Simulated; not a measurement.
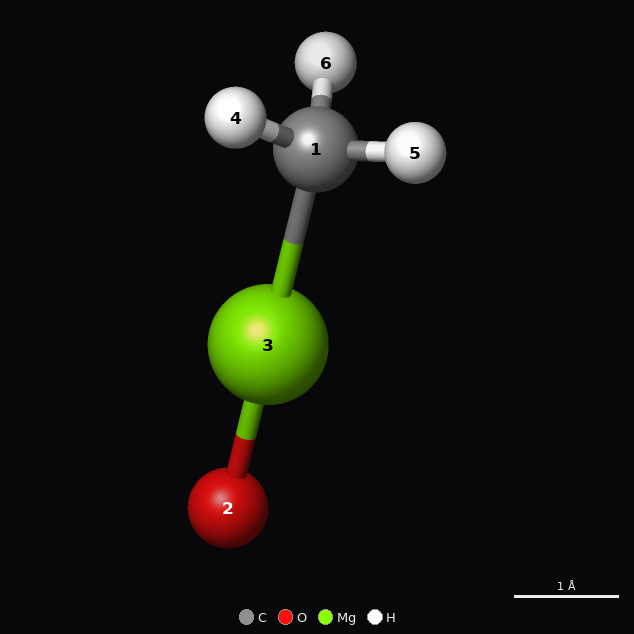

Charge −1, singlet. The geometry was computed by an optimisation with PBE-D4/def2-SVPD. No frequency run is at hand to confirm it as a minimum.

> How are the neighbours of atom 1 arranged?

C1 has 4 neighbours (Mg3 at 2.17, H4 at 1.11, H5 at 1.11, H6 at 1.11 Å); the arrangement is tetrahedral.

> How are the neighbours of atom 3 arranged?

Mg3 has 2 neighbours (C1 at 2.17, O2 at 1.82 Å); the arrangement is linear.

Timing: the run behind this (6 atoms in its input) took 9.5 s of wall time on 2 threads of Arm Neoverse V2. The host was shared, so the time is rough. The program was a development build.
